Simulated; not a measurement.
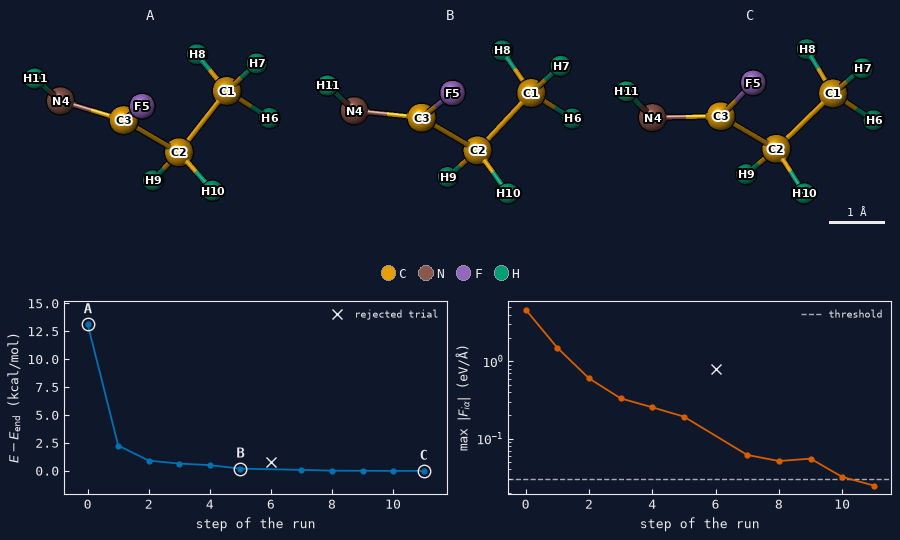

Frames of a relaxation of C3H6FN (coarse preliminary run), marked on the history of the run. The picture is a ball-and-stick view, seen at a tilt.

The start comes from a force field.

Level of theory: RKS PBE-D4/def2-SVP.

The input:
```yaml
crystal:
  periodic: [false, false, false]
  atoms:
    - {symbol: C, position_ang: [-0.473700, 0.549500, 1.149500]}
    - {symbol: C, position_ang: [-0.293800, 0.582600, -0.361400]}
    - {symbol: C, position_ang: [0.543200, -0.572800, -0.750500]}
    - {symbol: N, position_ang: [0.180100, -1.696100, -1.136600]}
    - {symbol: F, position_ang: [1.906000, -0.468600, -0.657000]}
    - {symbol: H, position_ang: [-1.140300, 1.466700, 1.422500]}
    - {symbol: H, position_ang: [0.453000, 0.659800, 1.685900]}
    - {symbol: H, position_ang: [-0.991800, -0.302600, 1.455700]}
    - {symbol: H, position_ang: [-1.238800, 0.536000, -0.853100]}
    - {symbol: H, position_ang: [0.219900, 1.506000, -0.645000]}
    - {symbol: H, position_ang: [0.901600, -2.317500, -1.289500]}
basis:
  gaussian: {orbitals: def2-SVP}
hamiltonian: {xc: pbe, dispersion: d4}
relax: {f_tol: 0.03, max_steps: 200}
```

Command:
```bash
dft run in.yaml --threads 4 --pin off --events-out ev --progress --plain --max-ram 10444MiB
```

Q: What happens along the run?

A: The energy falls by 13.1 kcal/mol in 10 accepted moves (11 points after the start). Largest force component: 4.7 eV/Å at the start, 0.025 eV/Å at the end. The line search rejected the trial step at point 6 of the run, counted from 0. The atom that moves furthest after the best rigid fit is F5 (0.53 Å). Largest moves by element: F 0.53 Å, N 0.35 Å, H 0.32 Å, C 0.12 Å. Near-neighbour distances that change, for instance: N4–H11 0.964 → 1.034 Å, C1–H8 1.043 → 1.109 Å, C1–H6 1.166 → 1.107 Å, C2–H9 1.066 → 1.107 Å. Among the angles between lasting bonds that change: N4–C3–F5 112.4° → 122.5°, C2–C3–F5 119.1° → 111.4°, C1–C2–C3 108.1° → 113.3°. Among other motions, groups turn about C2–C3 by about 30°. Cost: 13 s on 4 threads of Arm Neoverse V1, on a shared host. From step 0 to 5: F5 moves most (0.33 Å), energy −12.9 kcal/mol. From step 5 to 11: F5 moves most (0.22 Å), energy −0.20 kcal/mol.

| step | E − E(0), kcal/mol | largest force component, eV/Å | note |
| --- | --- | --- | --- |
| 0 | 0.00 | 4.6654 |  |
| 1 | -10.86 | 1.4980 |  |
| 2 | -12.21 | 0.6027 |  |
| 3 | -12.48 | 0.3320 |  |
| 4 | -12.62 | 0.2544 |  |
| 5 | -12.93 | 0.1925 |  |
| 6 | -12.37 | 0.7976 | rejected |
| 7 | -13.04 | 0.0615 |  |
| 8 | -13.11 | 0.0513 |  |
| 9 | -13.13 | 0.0551 |  |
| 10 | -13.13 | 0.0320 |  |
| 11 | -13.13 | 0.0247 |  |
